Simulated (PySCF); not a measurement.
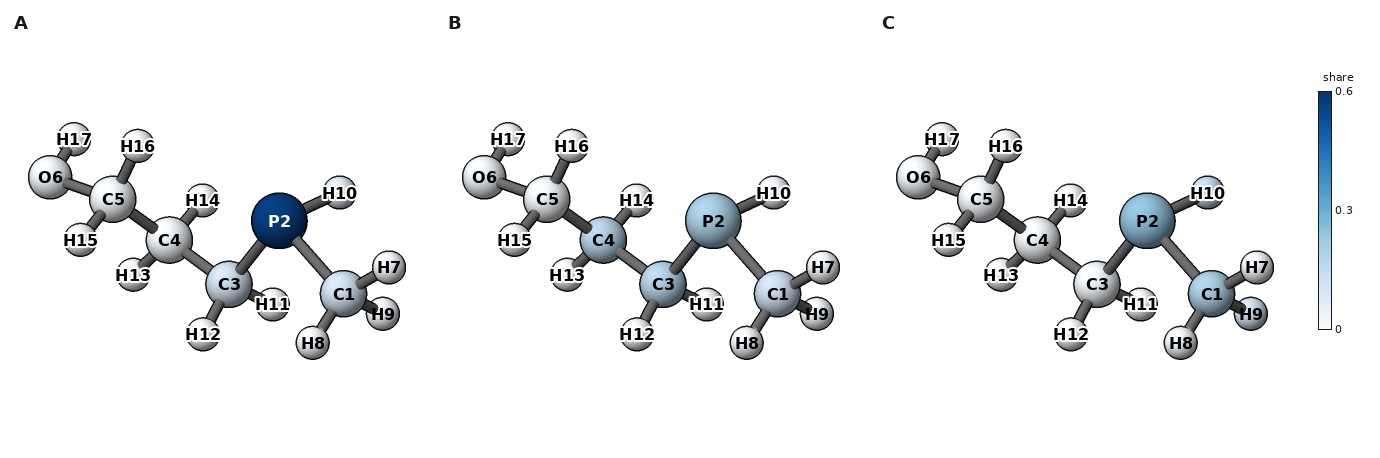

Each panel colours the atoms by their Löwdin share in one orbital (up to four of the largest shares; other atoms are shown as zero). Geometry: a distorted geometry made from a computed GFN2-xTB structure, not a minimum. Computed with CAM-B3LYP/def2-SVPD (PySCF 2.14.0).

Question: The panels show the HOMO−2, HOMO, LUMO, in some order. Which is which?

Answer: A: HOMO, −8.02 eV; P2 0.56, C3 0.11, C1 0.10, H10 0.06
B: HOMO−2, −10.58 eV; P2 0.20, C4 0.18, C3 0.17, C1 0.12
C: LUMO, 0.88 eV; P2 0.24, C1 0.20, H10 0.14, H9 0.10

The TDDFT CAM-B3LYP/def2-SVPD run behind this (17 atoms in its input) needed 84 s on one thread (processor not recorded).
